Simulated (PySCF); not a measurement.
**Geometry relaxation, with input and output: C2H3I**

The run: geometry relaxation of C2H3I (vinyl iodide). Method and program: PBE0-D3(BJ)/def2-SVP geometry optimisation, gas phase (PySCF 2.14.0).

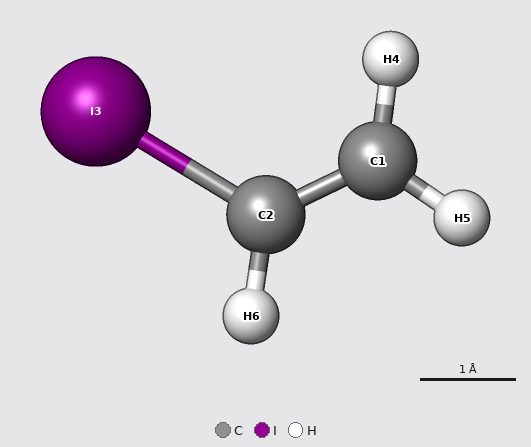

Figure 1. The input geometry (ball-and-stick view, seen on its broad side; atoms are numbered from 1 in the order of the input). Bond lengths as drawn: C–C 1.31 Å, C–H 1.08 Å and C–I 2.11 Å.

**Input**
```
{"job": {"xc": "PBE0", "basis": "def2-SVP", "d3": "d3bj", "grid": 1, "kind": "geom"}, "charge": 0, "multiplicity": 1}
C     -0.749795    -0.191077     0.014013
C      0.444514     0.357596     0.009936
I      2.225093    -0.744319    -0.232388
H     -0.906529    -1.249332    -0.105741
H     -1.629621     0.418571     0.141015
H      0.622583     1.412542     0.130017
```

The first line tells a small driver script what to run in PySCF; the rest is the geometry in Å.

Launched with:
```bash
OMP_NUM_THREADS=1 python <driver script> task.json out
```

**Output**
```
step   0  E = -375.54304933  max force = 0.015821
step   1  E = -375.54390666  max force = 0.001873
step   2  E = -375.54391170  max force = 0.000300
optimisation converged
```

**Trajectory as extended XYZ (Å, eV, eV/Å), 3 frames, from step=0 to step=2**
```
6
Properties=species:S:1:pos:R:3:forces:R:3 step=0 energy=-10219.04688
C    -0.7498   -0.1911    0.0140   -0.2499  -0.2139  -0.0119
C     0.4445    0.3576    0.0099    0.8135  -0.3132  -0.0825
I     2.2251   -0.7443   -0.2324   -0.1545   0.1230   0.0293
H    -0.9065   -1.2493   -0.1057   -0.0660  -0.6136  -0.0756
H    -1.6296    0.4186    0.1410   -0.4652   0.4357   0.0812
H     0.6226    1.4125    0.1300    0.1220   0.5820   0.0595
6
Properties=species:S:1:pos:R:3:forces:R:3 step=1 energy=-10219.07021
C    -0.7543   -0.2014    0.0012   -0.0564  -0.0217  -0.0055
C     0.4537    0.3497    0.0113    0.0277   0.0963   0.0279
I     2.2339   -0.7315   -0.1806    0.0042  -0.0047  -0.0035
H    -0.9143   -1.2767   -0.1160   -0.0018   0.0211   0.0062
H    -1.6381    0.4366    0.1144    0.0354  -0.0192  -0.0143
H     0.6225    1.4251    0.1277   -0.0091  -0.0718  -0.0108
6
Properties=species:S:1:pos:R:3:forces:R:3 step=2 energy=-10219.07035
C    -0.7551   -0.1994   -0.0097    0.0065   0.0057  -0.0027
C     0.4543    0.3496    0.0162   -0.0136  -0.0059   0.0154
I     2.2341   -0.7391   -0.1394    0.0003   0.0004  -0.0022
H    -0.9165   -1.2745   -0.1216   -0.0001   0.0046   0.0039
H    -1.6375    0.4420    0.0851    0.0057  -0.0031  -0.0120
H     0.6243    1.4233    0.1272    0.0012  -0.0017  -0.0024
```

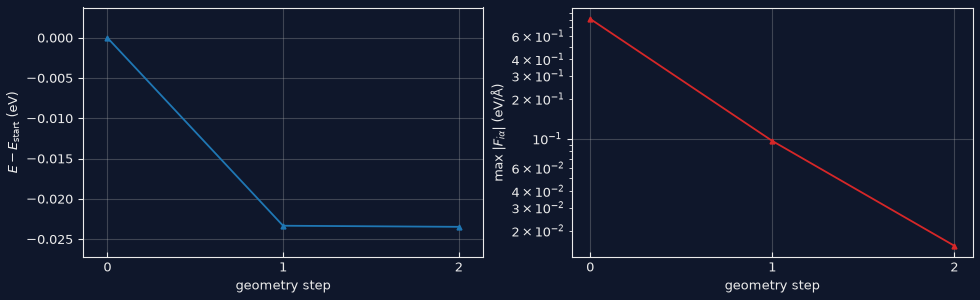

Figure 2. Progress of the relaxation, step by step (steps are counted from 0).

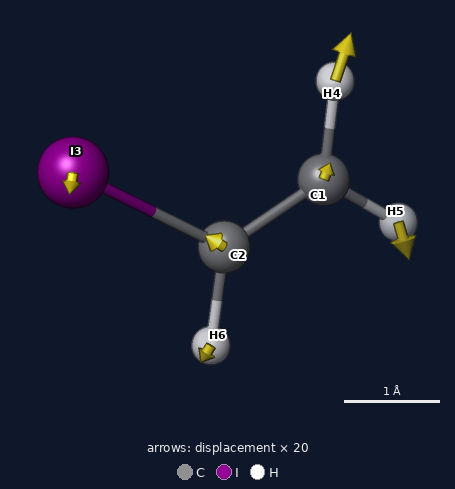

Figure 3. The starting structure with the displacements as yellow arrows, magnified 20 times (ball-and-stick view, seen at a tilt). The two geometries are laid on each other by the best rigid fit. The atom that moves furthest after the best rigid fit is H4 (0.027 Å). Largest moves by element: H 0.027 Å, C 0.013 Å, I 0.012 Å. Distances before and after: C1–H4 1.076 → 1.093 Å, C2–I3 2.108 → 2.092 Å, C1–C2 1.314 → 1.328 Å. After 2 geometry steps the energy has fallen by 0.023 eV. Largest force component: 0.81 eV/Å at the start, 0.015 eV/Å at the end. (Atoms are counted from 1 in the order of the input.)

**Results in brief**

```tsv
quantity	value
outcome	converged
total energy	−375.543912 hartree
dipole moment	1.21 D
point group	Cs
hardware	1 CPU thread, shared host
wall time	6.8 s
peak memory	0.3 GiB
```

Hardware used: one thread of Arm Neoverse V1. The machine was shared with other jobs.
